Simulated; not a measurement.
# ZrP3Os: a trial structure relaxed

Where does this trial cell of ZrP3Os go when cell and atoms are let free?

Method: DFT PBE, scalar-relativistic, plane waves, PAW.

**1. The starting structure**

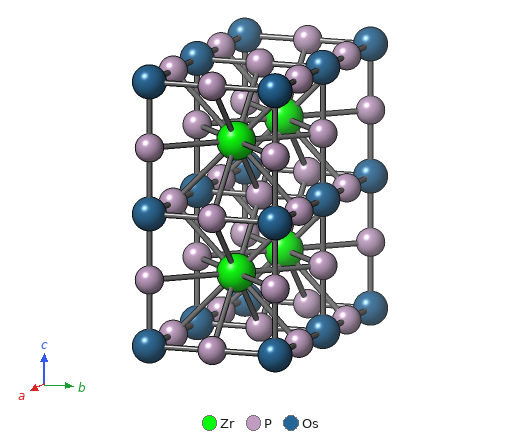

Start, viewed slightly off an axis; zirconium green, phosphorus pink, osmium blue. 2×1×2 cells are drawn. Atoms on the faces are drawn again on the opposite ones.

Coordinates:

```cif
data_structure
_symmetry_space_group_name_H-M 'P 1'
_symmetry_Int_Tables_number 1
_cell_length_a 4.5601
_cell_length_b 4.5601
_cell_length_c 4.5601
_cell_angle_alpha 90.000
_cell_angle_beta 90.000
_cell_angle_gamma 90.000
_cell_volume 94.83
loop_
_atom_site_label
_atom_site_type_symbol
_atom_site_fract_x
_atom_site_fract_y
_atom_site_fract_z
_atom_site_occupancy
Zr1 Zr 0.50000 0.50000 0.50000 1
P1 P 0.50000 0.00000 0.00000 1
P2 P 0.00000 0.50000 0.00000 1
P3 P 0.00000 0.00000 0.50000 1
Os1 Os 0.00000 0.00000 0.00000 1
```

Recipe of the guess: random cell by space group and Wyckoff sites (Pm-3m, No. 221). The dimensions are guesses.

**2. The guess as it stands, on a coarse mesh**

Input file input.yaml:

```yaml
crystal:
  lattice:
    - [4.56013707, 0.0, 0.0]
    - [0.0, 4.56013707, 0.0]
    - [0.0, 0.0, 4.56013707]
  atoms:
    - { symbol: Zr, position: [0.5, 0.5, 0.5] }
    - { symbol: P, position: [0.5, 0.0, 0.0] }
    - { symbol: P, position: [0.0, 0.5, 0.0] }
    - { symbol: P, position: [0.0, 0.0, 0.5] }
    - { symbol: Os, position: [0.0, 0.0, 0.0] }
basis:
  ecutwfc: 420
kpoints:
  mp_grid: { grid: [4, 4, 4] }
hamiltonian:
  xc: pbe
scf:
  occupations: { method: gaussian, width: 0.1 }
  lower_state_search: "off"
output:
  forces: true
  stress: true
  eigenvalues: true
```

On the command line:

```
dft run input.yaml --threads 1 --pin off --max-ram 2560MiB --backend cpu --events-out ev --progress --plain --runs-dir out
```

Log, shortened:

```text
[...]
SCF converged after 6 iterations
Free energy (F): -17832.702923 eV
[...]
E sigma→0 (E₀):  -17832.687616 eV
Entropy (-TS):   -0.030615 eV (-6.123 meV/atom)
Fermi energy:    11.994169 eV
[...]
--- Forces (eV/Å), atoms counted from 1 ---
  atom   1  Zr     0.00000000    -0.00000000    -0.00000000
  atom   2  P     -0.00000000     0.00000000     0.00000000
  atom   3  P      0.00000000    -0.00000000    -0.00000000
  atom   4  P      0.00000000     0.00000000    -0.00000000
  atom   5  Os    -0.00000000    -0.00000000     0.00000000
[...]
--- Stress (GPa, compression-positive) ---
        3.084272      -0.000000       0.000000
        0.000000       3.084272       0.000000
        0.000000       0.000000       3.084272
  P = ⅓ Tr σ = 3.0843 GPa (30.843 kbar)
--- Band table (eV; the first three rows and the last of 10) ---
  k-point 0: bands = ["-74.3893", "-38.3591", "-33.9733", "-33.9733", "-33.9733", "-16.2930", "-16.2930", "-16.2930", "-1.3912", "1.4015", "1.4015", "7.4687", "7.4687", "7.4687", "8.6349", "8.6349", "8.6349", "10.8161", "10.8161", "11.2199", "11.2199", "11.2199", "11.9849", "12.5773", [...]
[...]
```

It took 2.4 s on 1 thread of Intel Xeon Platinum 8259CL at 2.50GHz (Skylake/Cascade Lake), shared host; peak memory 0.41 GiB.

From the probe: pressure 3.1 GPa, largest force 0.00 eV/Å, gap on this mesh none (metal). A cheap, loose relaxation comes first.

**3. A loose first relaxation**

Edit input.yaml of step 2 so:

```diff
@@ -24 +24,6 @@
   eigenvalues: true
+relax:
+  adjacent_minimum: "off"
+  f_tol: 0.04
+  max_steps: 70
+  cell: { stress_tol: 0.4 }
```

On the command line:

```
dft run input.yaml --threads 1 --pin off --max-ram 2560MiB --backend cpu --events-out ev --progress --plain --runs-dir out
```

Log:

```text
Warning: RAYON_NUM_THREADS=1 ignored (pool sized by the plan → 1); use --threads N
Engine: dft, x86_64-unknown-linux-gnu
Pseudopotentials: kind: paw
Pseudopotential: Zr, paw, valence charge 12, recommended cutoff 420 eV (normal), Zr.paw
Pseudopotential: P, paw, valence charge 5, recommended cutoff 420 eV (normal), P.paw
Pseudopotential: Os, paw, valence charge 16, recommended cutoff 420 eV (normal), Os.paw
Functional definition: PBE
  parameter kappa = 0.804
  parameter beta = 0.06672455060314922
  exchange = pbe_x(kappa = kappa, mu = beta*pi^2/3)
  correlation = pbe_c(beta = beta)
Crystal: 5 atoms, lattice volume = 94.827 Å³
Basis set: ecut = 420 eV, 1863 PW (Γ), exchange–correlation on 64×64×64 points (8 copies of the dense FFT grid, shifted against one another)
Bands: 27, of which v1, the nominal top of the filled ones, is band 22 counted from 1 (21 counted from 0)
Symmetry: 48 space group operations
Space group: Pm-3m (ITA 221), of the structure as read, at distance tolerance 4.6e-5 Å
k-points: 10 of 64
Non-local potential: Zr, projectors of the file, l = 0: 3, l = 1: 2, l = 2: 2, l = 3: 2
Non-local potential: P, projectors of the file, l = 0: 2, l = 1: 2, l = 2: 2
Non-local potential: Os, projectors of the file, l = 0: 3, l = 1: 2, l = 2: 2, l = 3: 1
PAW form: soft (Blöchl's): semilocal exchange-correlation on the pseudo side does not see the compensation charge
PAW one-centre angular grid: Zr, 590 points (default); XC on 64 Gauss nodes
PAW one-centre angular grid: P, 110 points (default); XC on 64 Gauss nodes
PAW one-centre angular grid: Os, 590 points (default); XC on 64 Gauss nodes
Initial density: superposition of atomic densities (neutral atoms: chi_scale 0, normalization atom), corrected by the library's trained network
Initial wavefunctions: pseudopotential atomic-orbital guess
Functional: x = pbe(κ = 0.804, μ = 0.2195149727645171), c = pbe(β = 0.06672455060314922)
SCF iter   1: F=—  HF=-17832.731512 eV  |F-HF|=—  |Δ(HF+E_count)|=         —  Δρ=1.20e-2  dr2=3.44e-1  ethr=1.77e-3  ⟨swp⟩=7.7  Hψ=1272  notcnv=0
preconditioner: auto → Kerker (q_TF=auto, 2.391 Å⁻¹)  [metal: Δε(μ)=0.045 eV  Ē_g=6.108 eV  σ=0.100 eV  W_gap=0.24  n_scr=26 (ndim 8)  ℏωp=19.8 eV  f_vac=0.000  D(μ)=6.73/eV (n_scr^D=80)]
SCF iter   2: F=—  HF=-17832.708501 eV  |F-HF|=—  |Δ(HF+E_count)|=   2.30e-2  Δρ=5.48e-3  dr2=7.00e-2  ethr=8.00e-4  ⟨swp⟩=1.3  Hψ=355  notcnv=0
SCF iter   3: F=—  HF=-17832.702918 eV  |F-HF|=—  |Δ(HF+E_count)|=   5.58e-3  Δρ=8.13e-4  dr2=6.61e-4  ethr=1.63e-4  ⟨swp⟩=1.8  Hψ=294  notcnv=0
SCF iter   4: F=—  HF=-17832.702968 eV  |F-HF|=—  |Δ(HF+E_count)|=   4.94e-5  Δρ=1.22e-4  dr2=1.34e-5  ethr=1.54e-6  ⟨swp⟩=2.2  Hψ=436  notcnv=0
SCF iter   5: F=—  HF=-17832.702923 eV  |F-HF|=—  |Δ(HF+E_count)|=   4.48e-5  Δρ=3.14e-5  dr2=9.78e-7  ethr=3.13e-8  ⟨swp⟩=2.2  Hψ=414  notcnv=0
SCF iter   6: F=-17832.702923 eV  HF=-17832.702923 eV  |F-HF|=1.90e-8  |Δ(HF+E_count)|=   2.62e-7  Δρ=6.51e-6  dr2=6.24e-8  ethr=2.33e-10  ⟨swp⟩=8.2  Hψ=1329  notcnv=0
SCF 1 converged in 6 iterations: F = -17832.702923 eV  dr2 = 6.24e-8
relax step   1: F+E_penalty+E_count = -17832.70292311 eV  Δ(F+E_penalty+E_count) = +0.000e0 eV  max|allowed force component| = 2.135e-29 eV/Å  Δτ_max = 0.0000 Å  P = +3.084 GPa  Ω = 94.827 Å³  (6 SCF iters, dr2 threshold 1.00e-7 eV, accepted)
Crystal: 5 atoms, lattice volume = 97.472 Å³
Basis set: ecut = 420 eV, 1935 PW (Γ), exchange–correlation on 64×64×64 points (8 copies of the dense FFT grid, shifted against one another)
Initial density: handed on by an earlier stage of this run
Initial wavefunctions: those handed on with the density
iter 1 solved again at ethr=8.63e-6 eV; its pass at ethr=3.10e-3 eV (dr2=3.71e-3 eV) is discarded
SCF iter   1: F=—  HF=-17832.723265 eV  |F-HF|=—  |Δ(HF+E_count)|=         —  Δρ=1.57e-3  dr2=3.94e-3  ethr=8.63e-6  ⟨swp⟩=2.1  Hψ=1553  notcnv=0
preconditioner: auto → Kerker (q_TF=auto, 2.380 Å⁻¹)  [metal: Δε(μ)=0.044 eV  Ē_g=6.017 eV  σ=0.100 eV  W_gap=0.25  n_scr=26 (ndim 8)  ℏωp=19.5 eV  f_vac=0.000  D(μ)=6.20/eV (n_scr^D=80)]
SCF iter   2: F=—  HF=-17832.722903 eV  |F-HF|=—  |Δ(HF+E_count)|=   3.62e-4  Δρ=8.18e-4  dr2=9.96e-4  ethr=8.63e-6  ⟨swp⟩=1.1  Hψ=272  notcnv=0
SCF iter   3: F=—  HF=-17832.722783 eV  |F-HF|=—  |Δ(HF+E_count)|=   1.20e-4  Δρ=9.99e-5  dr2=9.08e-6  ethr=2.32e-6  ⟨swp⟩=1.8  Hψ=297  notcnv=0
SCF iter   4: F=—  HF=-17832.722755 eV  |F-HF|=—  |Δ(HF+E_count)|=   2.82e-5  Δρ=2.46e-5  dr2=8.33e-7  ethr=2.11e-8  ⟨swp⟩=2.1  Hψ=411  notcnv=0
iter 5 did not close the SCF: its close was put off for the readings that it lacked (scf_convergence_deferred on its scf_iter line)
SCF iter   5: F=-17832.722755 eV  HF=-17832.722755 eV  |F-HF|=2.00e-8  |Δ(HF+E_count)|=   4.91e-8  Δρ=6.11e-6  dr2=4.39e-8  ethr=1.94e-9  ⟨swp⟩=2.6  Hψ=480  notcnv=0
SCF iter   6: F=-17832.722755 eV  HF=-17832.722755 eV  |F-HF|=2.51e-10  |Δ(HF+E_count)|=   1.14e-9  Δρ=1.07e-6  dr2=1.37e-9  ethr=1.02e-10  ⟨swp⟩=3.2  Hψ=1062  notcnv=0
SCF 2 converged in 6 iterations: F = -17832.722755 eV  dr2 = 1.37e-9
relax step   2: F+E_penalty+E_count = -17832.72275506 eV  Δ(F+E_penalty+E_count) = -1.983e-2 eV  max|allowed force component| = 2.093e-29 eV/Å  Δτ_max = 0.0000 Å  P = -0.527 GPa  Ω = 97.472 Å³  energy of the carried Pulay correction = -5.428e-4 eV  (6 SCF iters, dr2 threshold 5.00e-7 eV, accepted)
Crystal: 5 atoms, lattice volume = 97.077 Å³
iter 1 solved again at ethr=2.08e-7 eV; its pass at ethr=3.10e-3 eV (dr2=8.95e-5 eV) is discarded
SCF iter   1: F=—  HF=-17832.723576 eV  |F-HF|=—  |Δ(HF+E_count)|=         —  Δρ=2.37e-4  dr2=9.06e-5  ethr=2.08e-7  ⟨swp⟩=2.9  Hψ=1505  notcnv=0
preconditioner: auto → Kerker (q_TF=auto, 2.382 Å⁻¹)  [metal: Δε(μ)=0.048 eV  Ē_g=6.031 eV  σ=0.100 eV  W_gap=0.26  n_scr=26 (ndim 8)  ℏωp=19.6 eV  f_vac=0.000  D(μ)=6.28/eV (n_scr^D=80)]
SCF iter   2: F=—  HF=-17832.723515 eV  |F-HF|=—  |Δ(HF+E_count)|=   6.05e-5  Δρ=1.22e-4  dr2=2.24e-5  ethr=2.08e-7  ⟨swp⟩=1.1  Hψ=272  notcnv=0
iter 3 did not close the SCF: its close was put off for the readings that it lacked (scf_convergence_deferred on its scf_iter line)
SCF iter   3: F=-17832.723513 eV  HF=-17832.723513 eV  |F-HF|=5.46e-9  |Δ(HF+E_count)|=   2.58e-6  Δρ=1.49e-5  dr2=2.13e-7  ethr=5.21e-8  ⟨swp⟩=1.8  Hψ=295  notcnv=0
iter 4 did not close the SCF: its close was put off for the readings that it lacked (scf_convergence_deferred on its scf_iter line)
SCF iter   4: F=-17832.723513 eV  HF=-17832.723513 eV  |F-HF|=5.01e-9  |Δ(HF+E_count)|=   3.64e-8  Δρ=3.52e-6  dr2=1.54e-8  ethr=4.95e-10  ⟨swp⟩=2.3  Hψ=420  notcnv=0
iter 5 did not close the SCF: its close was put off for the readings that it lacked (scf_convergence_deferred on its scf_iter line)
SCF iter   5: F=-17832.723513 eV  HF=-17832.723513 eV  |F-HF|=3.64e-10  |Δ(HF+E_count)|=  9.50e-10  Δρ=6.84e-7  dr2=6.23e-10  ethr=3.58e-11  ⟨swp⟩=2.4  Hψ=426  notcnv=0
SCF iter   6: F=-17832.723513 eV  HF=-17832.723513 eV  |F-HF|=1.09e-11  |Δ(HF+E_count)|=  1.82e-11  Δρ=1.43e-7  dr2=2.34e-11  ethr=1.45e-12  ⟨swp⟩=2.5  Hψ=924  notcnv=0
SCF 3 converged in 6 iterations: F = -17832.723513 eV  dr2 = 2.34e-11
relax step   3: F+E_penalty+E_count = -17832.72351267 eV  Δ(F+E_penalty+E_count) = -7.576e-4 eV  max|allowed force component| = 3.266e-29 eV/Å  Δτ_max = 0.0000 Å  P = -0.021 GPa  Ω = 97.077 Å³  energy of the carried Pulay correction = -4.627e-4 eV  (6 SCF iters, dr2 threshold 5.00e-7 eV, accepted)
Initial wavefunctions: pseudopotential atomic-orbital guess (no wavefunctions were taken with the density)
iter 1 solved again at ethr=1.40e-7 eV; its pass at ethr=3.10e-3 eV (dr2=6.04e-5 eV) is discarded
SCF iter   1: F=—  HF=-17832.723955 eV  |F-HF|=—  |Δ(HF+E_count)|=         —  Δρ=1.22e-4  dr2=4.17e-7  ethr=1.40e-7  ⟨swp⟩=4.0  Hψ=2076  notcnv=0
preconditioner: auto → Kerker (q_TF=auto, 2.382 Å⁻¹)  [metal: Δε(μ)=0.048 eV  Ē_g=6.032 eV  σ=0.100 eV  W_gap=0.26  n_scr=26 (ndim 8)  ℏωp=19.6 eV  f_vac=0.000  D(μ)=6.27/eV (n_scr^D=80)]
SCF iter   2: F=—  HF=-17832.723960 eV  |F-HF|=—  |Δ(HF+E_count)|=   5.49e-6  Δρ=6.21e-5  dr2=1.09e-7  ethr=9.69e-10  ⟨swp⟩=2.2  Hψ=435  notcnv=0
iter 3 did not close the SCF: its close was put off for the readings that it lacked (scf_convergence_deferred on its scf_iter line)
SCF iter   3: F=-17832.723979 eV  HF=-17832.723979 eV  |F-HF|=5.42e-10  |Δ(HF+E_count)|=   1.85e-5  Δρ=1.04e-6  dr2=9.90e-10  ethr=2.52e-10  ⟨swp⟩=2.7  Hψ=479  notcnv=0
iter 4 did not close the SCF: its close was put off for the readings that it lacked (scf_convergence_deferred on its scf_iter line)
SCF iter   4: F=-17832.723979 eV  HF=-17832.723979 eV  |F-HF|=2.18e-11  |Δ(HF+E_count)|=  1.46e-11  Δρ=3.63e-7  dr2=8.31e-11  ethr=2.30e-12  ⟨swp⟩=2.7  Hψ=447  notcnv=0
iter 5 did not close the SCF: its close was put off for the readings that it lacked (scf_convergence_deferred on its scf_iter line)
SCF iter   5: F=-17832.723979 eV  HF=-17832.723979 eV  |F-HF|=0.00e0  |Δ(HF+E_count)|=  2.18e-11  Δρ=4.88e-8  dr2=2.99e-12  ethr=1.00e-12  ⟨swp⟩=1.1  Hψ=271  notcnv=0
SCF iter   6: F=-17832.723979 eV  HF=-17832.723979 eV  |F-HF|=0.00e0  |Δ(HF+E_count)|=    0.00e0  Δρ=1.03e-8  dr2=1.41e-13  ethr=1.00e-12  ⟨swp⟩=2.9  Hψ=783  notcnv=0
SCF 4 converged in 6 iterations: F = -17832.723979 eV  dr2 = 1.41e-13
relax step   4: F+E_penalty+E_count = -17832.72397871 eV  Δ(F+E_penalty+E_count) = -4.660e-4 eV  max|allowed force component| = 1.591e-29 eV/Å  Δτ_max = 0.0000 Å  P = -0.017 GPa  Ω = 97.077 Å³  stress off target by 1.68e-2 GPa  SCF on the basis re-selected at this cell (its energy is not comparable with the rows above)  (6 SCF iters)
basis re-selected at this cell: Δ(F+E_penalty+E_count) = -4.660e-4 eV, ΔP = +0.004 GPa vs the last step (what re-selecting the basis moved, of the pressure what is left beyond the Pulay correction that the steps carried, after the strain that the cell walked since its last selection, with what the two solves' SCF thresholds leave and, on support functions, any second-order correction that the steps lacked; it is no measure of the basis error at this ecutwfc). This SCF's stress stands 1.68e-2 GPa from its target on what of the cell is left free (relax.cell.stress_tol is 4.00e-1 GPa) and its largest allowed force component is 1.59e-29 eV/Å (relax.f_tol is 4.00e-2 eV/Å): within both
SCF converged after 6 iterations
Free energy (F): -17832.723979 eV
Harris-Foulkes:  -17832.723979 eV  (|F-HF|=0.00e0)
Internal energy: -17832.692633 eV  (E = F + TS)
E sigma→0 (E₀):  -17832.708306 eV
Entropy (-TS):   -0.031346 eV (-6.269 meV/atom)
Fermi energy:    11.617533 eV
--- Per-component energies (eV) ---
  E_band       = -353.649007
  E_kinetic    = 1103.592861
  E_local      = -2731.982242  (includes V_loc(G=0)·N_el)
  E_nonlocal   = 181.353505
  E_hartree    = 1030.316129
  E_xc         = -610.023435
  E_vxc        = -653.605975  (∫ρ·V_xc dr)
  E_paw        = -13674.706142  (= ΣΔE_a)
  E_vpaw       = -313.639384  (= ΣTr[D̂ρ^β])
  E_aug_tail   = -0.000042  (compensation charges beyond the density's cutoff)
  E_ewald      = -3131.243267
  E_smearing   = -0.031346  (= −TS)
  E_closure    = -0.000000  (closes the sum)
  Σ components = -17832.723979   (vs F -17832.723979, Δ=0.00e0)
--- Forces (eV/Å), atoms counted from 1 ---
  atom   1  Zr     0.00000000    -0.00000000    -0.00000000
  atom   2  P      0.00000000    -0.00000000    -0.00000000
  atom   3  P      0.00000000    -0.00000000     0.00000000
  atom   4  P      0.00000000    -0.00000000     0.00000000
  atom   5  Os    -0.00000000    -0.00000000    -0.00000000
  max |Σ_I F_I| component: 2.56e-29 eV/Å
--- Stress (GPa, compression-positive) ---
       -0.016801      -0.000000       0.000000
       -0.000000      -0.016801       0.000000
        0.000000       0.000000      -0.016801
  P = ⅓ Tr σ = -0.0168 GPa (-0.168 kbar)
--- Band table (eV; the first three rows and the last of 10) ---
  k-point 0: bands = ["-74.7308", "-38.7806", "-34.2972", "-34.2972", "-34.2972", "-16.7093", "-16.7093", "-16.7093", "-1.5972", "1.1332", "1.1332", "7.1836", "7.1836", "7.1836", "8.3872", "8.3872", "8.3872", "10.4964", "10.4964", "10.8776", "10.8776", "10.8776", "11.5988", "12.1927", "12.1927", "12.1927", "12.3210"]
  k-point 1: bands = ["-74.7308", "-38.7805", "-34.2988", "-34.2972", "-34.2972", "-16.7150", "-16.7088", "-16.7088", "-1.2461", "1.1026", "1.1928", "6.0821", "7.1110", "7.1110", "7.9009", "7.9009", "8.4593", "9.2460", "9.7625", "11.1979", "11.1979", "11.5745", "11.5947", "12.0493", "12.3775", "12.3775", "12.7620"]
  k-point 2: bands = ["-74.7307", "-38.7804", "-34.3004", "-34.2972", "-34.2972", "-16.7208", "-16.7083", "-16.7083", "-0.7639", "0.9225", "1.2552", "5.3719", "7.0798", "7.0798", "7.5045", "7.5045", "8.5366", "8.6320", "8.7602", "11.3107", "11.3107", "11.7061", "11.9014", "12.4652", "12.7431", "12.8267", "12.8267"]
  k-point 9: bands = ["-74.7305", "-38.7799", "-34.3004", "-34.3004", "-34.3004", "-16.7177", "-16.7177", "-16.7177", "1.3840", "1.3840", "1.3840", "3.8990", "5.6037", "5.6037", "5.6037", "5.7943", "5.7943", "11.7117", "12.0031", "12.0031", "12.0031", "12.6100", "12.6100", "12.6205", "12.6205", "12.6205", "13.2058"]
--- Relaxed structure (3 steps of the walk, 3 accepted, 1 SCFs on fresh bases) ---
  F+E_penalty+E_count = -17832.72397871 eV   max|allowed force component| = 1.591e-29 eV/Å   (the final SCF, on the basis selected at the relaxed cell)
  cell:  # Å, volume = 97.0775 Å³
    - [4.595924213871841, -1.5086451231033347e-33, 7.0617431294198645e-34]
    - [-1.765435782354966e-33, 4.595924213871841, 6.419766481290786e-35]
    - [1.925929944387236e-34, 6.419766481290786e-35, 4.595924213871841]
  atoms:
    - { symbol: Zr, position: [0.5000000000000001, 0.5000000000000001, 0.5000000000000001] }
    - { symbol: P, position: [0.5000000000000001, -2.0835457896247766e-34, -1.1262409673639277e-35] }
    - { symbol: P, position: [2.928226515148085e-34, 0.5000000000000001, -1.1262409673643278e-35] }
    - { symbol: P, position: [-7.320566287873974e-35, 1.689361451047104e-35, 0.5000000000000001] }
    - { symbol: Os, position: [-7.320566287869493e-35, 1.0136168706282701e-34, 4.5049638694583514e-35] }
```

Wall time 9.4 s (1 thread of Intel Xeon Platinum 8259CL at 2.50GHz (Skylake/Cascade Lake), shared host); peak memory 0.41 GiB.

The steps of the relaxation:

| step | E - E(step 1) (eV/cell) | largest force component (eV/Å) | pressure (GPa) | volume (Å³) |
| --- | --- | --- | --- | --- |
| 1 | 0.0000 | 0.0000 | 3.08 | 94.83 |
| 2 | -0.0198 | 0.0000 | -0.53 | 97.47 |
| 3 | -0.0206 | 0.0000 | -0.02 | 97.08 |
| 4 | -0.0211 | 0.0000 | -0.02 | 97.08 |

Step 1 is the start. Step 4 repeats the geometry before it on a plane-wave basis chosen anew for that cell, so its energy need not be comparable with the rows above.

|  | before | after | change |
| --- | --- | --- | --- |
| a (Å) | 4.560 | 4.596 | +0.8 % |
| b (Å) | 4.560 | 4.596 | +0.8 % |
| c (Å) | 4.560 | 4.596 | +0.8 % |
| volume (Å³/atom) | 18.97 | 19.42 | +2.4 % |
| shortest distance (Å) | 2.280 | 2.298 | +0.8 % |
| space group (0.01 Å) | Pm-3m | Pm-3m | same |

Forces and stress were held to the start's 48 operations: a distortion of lower symmetry was not tested.

[end of part 1 of 2]
